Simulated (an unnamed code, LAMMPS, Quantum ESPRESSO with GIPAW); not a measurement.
# From local structure to NMR parameters in Hf2Si11O26

The model is an amorphous hafnium silicate of 39 atoms, Hf2Si11O26, relaxed by DFT.

```xyz
39
Lattice="7.7694 -0.0043 0.1864 -0.0043 8.0895 0.1845 0.1864 0.1845 8.1289" Properties=species:S:1:pos:R:3 pbc="T T T"
Hf    2.5041    4.8191    2.9257
Hf    2.7241    1.9608    6.8649
Si    5.9363    6.0665    8.1597
Si    5.4874    2.8225    5.9234
Si    0.9370    4.6608    8.0661
Si    4.1710    6.2926    5.4737
Si    4.6358    2.2303    3.0966
Si    7.6119    4.8165    4.6631
Si    7.3111    0.7972    7.3085
Si    1.4780    6.9777    6.1722
Si    7.3659    1.1335    2.1493
Si    5.9259    6.4817    2.9266
Si    2.4732    0.3028    1.9371
O     2.3716    6.8153    2.4750
O     1.3429    4.2529    1.3930
O     5.0866    6.0721    1.5435
O     3.9840    3.5529    2.4661
O     6.2695    2.1105    2.8653
O     6.8825    7.7004    2.5180
O     5.1778    6.9088    4.3269
O     7.3337    1.4682    0.5343
O     1.1480    1.1647    2.4839
O     2.5945    0.6990    0.3292
O     7.0581    4.8678    8.1854
O     3.8460    0.8947    2.6120
O     4.8338    5.9673    6.9545
O     4.4353    2.2789    4.7571
O     3.3963    5.0639    4.8237
O     6.4846    1.5668    6.1810
O     6.4315    4.0925    5.5529
O     4.4341    2.9227    7.1568
O     0.4132    6.2592    5.1584
O     3.0028    7.4818    5.7465
O     6.8618    5.2116    3.2732
O     1.6067    6.0564    7.4858
O     1.4483    3.3916    7.1199
O     6.7223    7.4438    7.8173
O     0.9979    0.4765    6.3500
O     1.1164    3.9273    4.1093
```

Atoms are numbered through the whole cell, in this order.

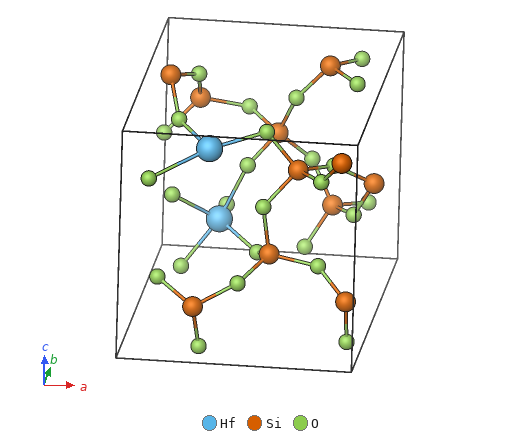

The relaxed model (hafnium blue, silicon orange, oxygen green).

```tsv
atom	surroundings	mean bond (Å)	bridge angle (°)
O14	bridging Hf-O-Si	1.835	173
O15	bridging Hf-O-Si	1.796	151
O16	bridging Si-O-Si	1.666	126
O17	bridging Hf-O-Si	1.802	137
O18	bridging Si-O-Si	1.644	140
O19	bridging Si-O-Si	1.605	158
O20	bridging Si-O-Si	1.645	141
O21	bridging Si-O-Si	1.633	136
O22	bridging Si-O-Si	1.655	130
O23	bridging Hf-O-Si	1.792	159
O24	bridging Si-O-Si	1.653	140
O25	bridging Si-O-Si	1.633	146
O26	bridging Si-O-Si	1.646	156
O27	bridging Si-O-Si	1.668	129
O28	bridging Hf-O-Si	1.851	131
O29	bridging Si-O-Si	1.610	143
O30	bridging Si-O-Si	1.636	152
O31	bridging Hf-O-Si	1.804	115
O32	bridging Si-O-Si	1.664	147
O33	bridging Si-O-Si	1.675	118
O34	bridging Si-O-Si	1.622	130
O35	bridging Si-O-Si	1.631	138
O36	bridging Hf-O-Si	1.799	147
O37	bridging Si-O-Si	1.606	173
O38	O on 3 (HfSiSi)	1.904	-
O39	bridging Hf-O-Si	1.815	116
```

**Question.** What NMR parameters does DFT with PBE give for these sites (GIPAW shieldings, PAW field gradients)?

σ_iso holds no macroscopic shape term. C_Q is for 17O.

```tsv
atom	σ_iso (ppm)	C_Q (MHz)	η_Q
O14	91.1	-4.89	0.10
O15	87.1	-3.85	0.03
O16	186.0	-6.63	0.49
O17	65.7	-4.13	0.23
O18	212.5	-6.65	0.26
O19	197.1	-6.15	0.14
O20	176.9	-6.59	0.18
O21	187.7	-6.00	0.13
O22	201.8	-6.33	0.45
O23	-12.4	-4.27	0.29
O24	195.5	-6.89	0.18
O25	206.8	-6.28	0.22
O26	213.5	-7.45	0.08
O27	175.7	5.16	0.70
O28	78.6	-3.31	0.25
O29	197.7	-5.65	0.27
O30	197.4	-7.07	0.13
O31	6.0	-3.43	0.39
O32	184.4	-6.92	0.05
O33	166.4	4.69	0.91
O34	179.2	-5.22	0.35
O35	186.8	-5.71	0.15
O36	-14.7	-4.28	0.29
O37	194.7	-6.42	0.16
O38	171.7	4.88	0.78
O39	51.4	4.05	0.84
```

The shares of structural units belong to this one small cell, cooled at 100 K/ps, and are not those of a real glass. The swapped cations sit on sites inherited from the quenched model, so the network has not adjusted to them beyond a local relaxation. In tests on four oxide crystals this set-up gave field gradients 4 to 9 % above those of a second PAW code at oxygen, and 6 % below at Al in corundum. Spin-orbit coupling is missing, which matters for the heavy atoms and their light neighbours. Semilocal functionals place the empty d states of Hf too low, which deshields neighbouring O and F too much. The response used a single k-point, (¼, ¼, ¼). In tests on three oxide cells of about 25 atoms that left errors of 1 to 3.5 ppm on Si and Al, under 1 ppm on B, Li and H and 5 to 12 ppm on O (r.m.s., against a shifted 2×2×2 mesh); other nuclei were not tested. Spans missed by up to 10 ppm on Si and Al and by tens of ppm on O, so none are given for anions. The reference line of 17O has a scatter of 5.0 ppm.

The picture comes from a calculation with the unnamed code and Quantum ESPRESSO with GIPAW.

Wall times in the study that this comes from, which may hold more runs than are used here (PBE, Hf2Si11O26, 39 atoms), on shared hosts:

| program | run | k-mesh | cutoff | hardware | wall time |
| --- | --- | --- | --- | --- | --- |
| unnamed code | SCF and fields at the nuclei | 2×2×2 | 420 eV | 4 threads of Arm Neoverse V2 | 25 s |

Each time is that of one step. Some steps read the files of earlier runs, which need not all be listed here.

[Logs are printed without paths, hosts, clocks, repeated set-up lines and the standing remarks that a program may print on its own settings, such as how far it seeks lower states.]

[Hosts, paths, dates, database ids (printed as entryN), source tags and the programs' standing remarks are cut or masked in the printed files.]

[Where a shifted k mesh is named, it is that of the shielding runs; field gradients and relaxations by the unnamed code can have run on the unshifted mesh.]

[This study's Quantum ESPRESSO runs used a patched development version (8.0dev).]
